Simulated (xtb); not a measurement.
# CH5BrO2Si2 (SMILES O=CO[SiH2][SiH2]Br) at GFN0-xTB

What is the vertical singlet–triplet gap of CH5BrO2Si2 at GFN0-xTB? 

The calculation is run with xtb 6.7.1.

17 further runs of the same task are left out: 17 set aside as unsound or not needed.

### 1 The structure to begin with

CH5BrO2Si2: 11 atoms, total charge 0, spin state singlet. As SMILES, `O=CO[SiH2][SiH2]Br`. The shape is that of a GFN2-xTB optimisation. This is one conformer, not always the lowest.

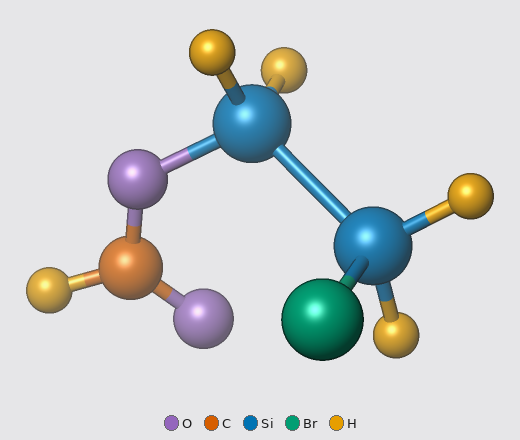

The structure, seen from a chosen angle (oxygen purple, carbon orange, silicon blue, bromine teal, hydrogen amber).

### 2 Energy and forces at GFN0-xTB

Input file .CHRG:

```
0
```

Input file .UHF:

```
0
```

Input file struc.xyz:

```xyz
11
CH5BrO2Si2
O      1.008670    -0.333300     1.693990
C     -0.104590    -0.032830     2.016990
O     -1.133670    -0.041460     1.216870
Si    -1.030840    -0.519400    -0.390960
Si     0.921910     0.236250    -1.370580
Br     0.907220     2.467920    -1.459620
H     -0.378830     0.288220     3.034770
H     -1.088430    -1.980530    -0.360140
H     -2.286970     0.080150    -0.823760
H      0.970380    -0.118360    -2.791310
H      2.215150    -0.046670    -0.766240
```

Started as:

```bash
$ xtb --gfn 0 --grad -P 1 -- struc.xyz > out.txt
```

What it wrote:

```text
* xtb version 6.7.1
[...]
          :  # basis functions                  52          :
[...]
          :  # electrons                        36          :
[...]
 Zeroth order Hamiltonian       ...        0 min,  0.000 sec (  9.992%)
[...]
         ::                     SUMMARY                     ::
         :::::::::::::::::::::::::::::::::::::::::::::::::::::
         :: total energy             -18.768902874982 Eh    ::
         :: gradient norm              0.035048353849 Eh/a0 ::
         :: HOMO-LUMO gap              3.265057193914 eV    ::
         ::.................................................::
         :: H0 energy                -18.728134989453 Eh    ::
         :: repulsion energy           0.143985588158 Eh    ::
         :: electrostat energy        -0.157876055239 Eh    ::
         :: -> Gsolv                   0.000000000000 Eh    ::
         ::    -> Gsasa                0.000000000000 Eh    ::
         ::    -> Gshift               0.000000000000 Eh    ::
         :: dispersion energy         -0.003736316675 Eh    ::
         :: short-range corr.         -0.023141101774 Eh    ::
         :: add. restraining           0.000000000000 Eh    ::
         :: total charge              -0.000000000000 e     ::
         :::::::::::::::::::::::::::::::::::::::::::::::::::::
[...]
        18        2.0000           -0.3834886             -10.4353 (HOMO)
        19                         -0.2635000              -7.1702 (LUMO)
[...]
     #   Z          covCN         q      C6AA      α(0)
     1   8 O        0.856    -0.606    26.174     6.865
     2   6 C        2.761     0.614    18.187     6.961
     3   8 O        1.623    -0.550    23.842     6.604
     4  14 Si       3.679     0.510   137.125    21.654
     5  14 Si       3.608     0.438   140.172    21.938
     6  35 Br       0.828    -0.289   188.442    22.147
     7   1 H        0.923     0.038     2.473     2.459
     8   1 H        0.919    -0.052     4.143     3.183
     9   1 H        0.920    -0.037     3.792     3.046
    10   1 H        0.918    -0.063     4.437     3.295
    11   1 H        0.920    -0.003     3.116     2.761
[...]
          | TOTAL ENERGY              -18.768902874982 Eh   |
          | GRADIENT NORM               0.035048353849 Eh/α |
          | HOMO-LUMO GAP               3.265057193914 eV   |
           -------------------------------------------------
[...]
```

Standard error:

```text
normal termination of xtb
```

Run time: 0.029 s. Hardware: 1 thread of Intel Xeon 6975P-C (Granite Rapids), shared host.

### 3 The triplet

Input file input.xyz:

```xyz
11

O      1.00867    -0.33330     1.69399
C     -0.10459    -0.03283     2.01699
O     -1.13367    -0.04146     1.21687
Si    -1.03084    -0.51940    -0.39096
Si     0.92191     0.23625    -1.37058
Br     0.90722     2.46792    -1.45962
H     -0.37883     0.28822     3.03477
H     -1.08843    -1.98053    -0.36014
H     -2.28697     0.08015    -0.82376
H      0.97038    -0.11836    -2.79131
H      2.21515    -0.04667    -0.76624
```

Started as:

```bash
$ xtb input.xyz --json --grad --gfn 0 --uhf 2 | tee xtb.out
```

What it wrote:

```text
* xtb version 6.7.1
[...]
          :  # basis functions                  52          :
[...]
          :  # electrons                        36          :
[...]
 Zeroth order Hamiltonian       ...        0 min,  0.000 sec (  9.429%)
[...]
         ::                     SUMMARY                     ::
         :::::::::::::::::::::::::::::::::::::::::::::::::::::
         :: total energy             -18.648918091529 Eh    ::
         :: gradient norm              0.070710515153 Eh/a0 ::
         :: HOMO-LUMO gap              0.320508814217 eV    ::
         ::.................................................::
         :: H0 energy                -18.608150206000 Eh    ::
         :: repulsion energy           0.143985588158 Eh    ::
         :: electrostat energy        -0.157876055239 Eh    ::
         :: -> Gsolv                   0.000000000000 Eh    ::
         ::    -> Gsasa                0.000000000000 Eh    ::
         ::    -> Gshift               0.000000000000 Eh    ::
         :: dispersion energy         -0.003736316675 Eh    ::
         :: short-range corr.         -0.023141101774 Eh    ::
         :: add. restraining           0.000000000000 Eh    ::
         :: total charge              -0.000000000000 e     ::
         :::::::::::::::::::::::::::::::::::::::::::::::::::::
[...]
        19        0.9980           -0.2635000              -7.1702 (HOMO)
        20        0.0020           -0.2517215              -6.8497 (LUMO)
[...]
     #   Z          covCN         q      C6AA      α(0)
     1   8 O        0.856    -0.606    26.174     6.865
     2   6 C        2.761     0.614    18.187     6.961
     3   8 O        1.623    -0.550    23.842     6.604
     4  14 Si       3.679     0.510   137.125    21.654
     5  14 Si       3.608     0.438   140.172    21.938
     6  35 Br       0.828    -0.289   188.442    22.147
     7   1 H        0.923     0.038     2.473     2.459
     8   1 H        0.919    -0.052     4.143     3.183
     9   1 H        0.920    -0.037     3.792     3.046
    10   1 H        0.918    -0.063     4.437     3.295
    11   1 H        0.920    -0.003     3.116     2.761
[...]
          | TOTAL ENERGY              -18.648918091529 Eh   |
          | GRADIENT NORM               0.070710515153 Eh/α |
          | HOMO-LUMO GAP               0.320508814217 eV   |
           -------------------------------------------------
[...]
```

Standard error:

```text
normal termination of xtb
```

Run time: 0.029 s. Hardware: 1 thread of Intel Xeon 6975P-C (Granite Rapids), shared host.

### 4 Summary of results

At GFN0-xTB:

| quantity | value |
| --- | --- |
| singlet: total energy | -18.76890 Eh |
| singlet: dipole moment | 3.62 D |
| singlet: HOMO energy | -10.44 eV |
| singlet: LUMO energy | -7.17 eV |
| singlet: HOMO–LUMO gap | 3.27 eV |
| singlet: dispersion energy | -9.81 kJ/mol |
| singlet: largest force on an atom | 1.188 eV/Å |
| singlet: mean polarisability (D4 model) | 100.9 bohr³ |
| triplet: total energy | -18.64892 Eh |
| triplet: dipole moment | 5.62 D |
| triplet: HOMO energy (partly filled) | -7.17 eV |
| triplet: LUMO energy | -6.85 eV |
| triplet: dispersion energy | -9.81 kJ/mol |
| triplet: largest force on an atom | 1.915 eV/Å |
| triplet: mean polarisability (D4 model) | 100.9 bohr³ |
| vertical energy of the triplet above the singlet | 3.265 eV |

What this shows: The method runs without spin polarisation, so open shells lack the exchange term that lowers high spin: such gaps come out too high and can have the wrong sign. The largest force (singlet) is 1.19 eV/Å: the shape isn't a stationary point for this species at this level. At this shape the triplet lies 3.26 eV (75 kcal/mol) above the singlet.
